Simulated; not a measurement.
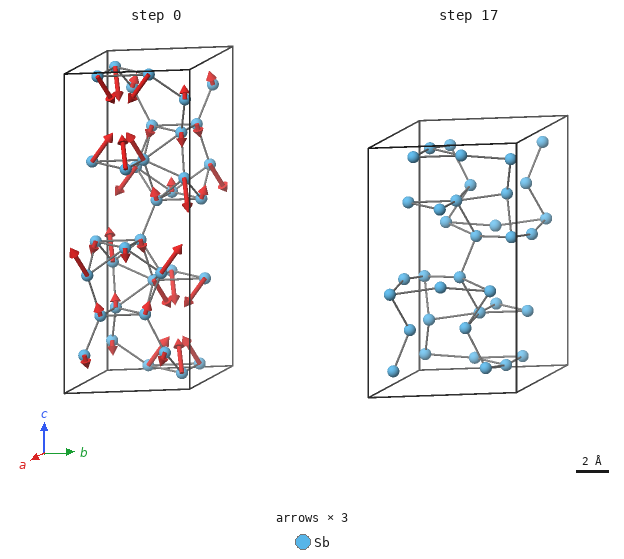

The structure of crystalline Sb (built on the alpha-boron_166 type) (coarse preliminary run) before (left) and after (right) a relaxation, at one scale. The red arrows give the displacements (the part carried along by the change of the cell is left out), magnified 3 times.

Style: ball-and-stick. Shown: the conventional cell (3 times the calculation's cell), slightly off an axis. Lengths and directions refer to the drawn axes.

Case: alpha-boron type (R-3m, No. 166).

The calculation used DFT PBE, scalar-relativistic, plane waves, PAW.

The input:
```yaml
crystal:
  lattice:
    - [4.0135081383, 2.3172000041, 6.844645456]
    - [-4.0135081383, 2.3172000041, 6.844645456]
    - [0.0, -4.634400008, 6.844645456]
  atoms:
    - { symbol: Sb, position: [0.01019, 0.65361, 0.01019] }
    - { symbol: Sb, position: [0.01019, 0.01019, 0.65361] }
    - { symbol: Sb, position: [0.65361, 0.01019, 0.01019] }
    - { symbol: Sb, position: [0.98981, 0.34639, 0.98981] }
    - { symbol: Sb, position: [0.34639, 0.98981, 0.98981] }
    - { symbol: Sb, position: [0.98981, 0.98981, 0.34639] }
    - { symbol: Sb, position: [0.22118, 0.6306, 0.22118] }
    - { symbol: Sb, position: [0.22118, 0.22118, 0.6306] }
    - { symbol: Sb, position: [0.6306, 0.22118, 0.22118] }
    - { symbol: Sb, position: [0.77882, 0.3694, 0.77882] }
    - { symbol: Sb, position: [0.3694, 0.77882, 0.77882] }
    - { symbol: Sb, position: [0.77882, 0.77882, 0.3694] }
basis:
  ecutwfc: 420
kpoints:
  mp_grid: { grid: [3, 3, 3] }
hamiltonian:
  xc: pbe
scf:
  occupations: { method: gaussian, width: 0.1 }
  lower_state_search: "off"
output:
  forces: true
  stress: true
  eigenvalues: true
relax:
  adjacent_minimum: "off"
  f_tol: 0.04
  max_steps: 70
  cell: { stress_tol: 0.4 }
```

Question: Describe what moved and what it gained.

Answer: The largest moves relative to the cell, 0.81 Å, are those of Sb7, Sb8, Sb9, Sb10, Sb11 and Sb12. Sb12 goes roughly along [−1 −3 −2]. Cell: a = b 8.027 → 9.483 Å (+18.1 %), c 20.534 → 16.036 Å (−21.9 %). Volume +9.0 %. Among the contacts that change: Sb7–Sb11 2.914 → 4.255 Å, Sb1–Sb2 2.862 → 3.559 Å, Sb1–Sb11 2.949 → 3.238 Å, Sb10–Sb11 3.286 → 3.066 Å. Bond angles that change, for instance: Sb7–Sb5–Sb8 107.0° → 164.4°, Sb2–Sb8–Sb4 107.9° → 69.0°, Sb4–Sb8–Sb9 143.5° → 172.2°. The space group stays R-3m (No. 166). After 14 accepted moves (17 points after the start) the energy has fallen by 489 meV per atom. Largest force component: 2 eV/Å at the start, 0.0082 eV/Å at the end. Pressure: 14.18 GPa at the start and 0.03 GPa at the end. The line search rejected the trial step at point 10 of the run. At 2 points the geometry stayed and the basis and grid were re-selected for the new cell (energy shift of 12.1 meV per atom at most each time). The run took about 4 core-minutes on a shared host.
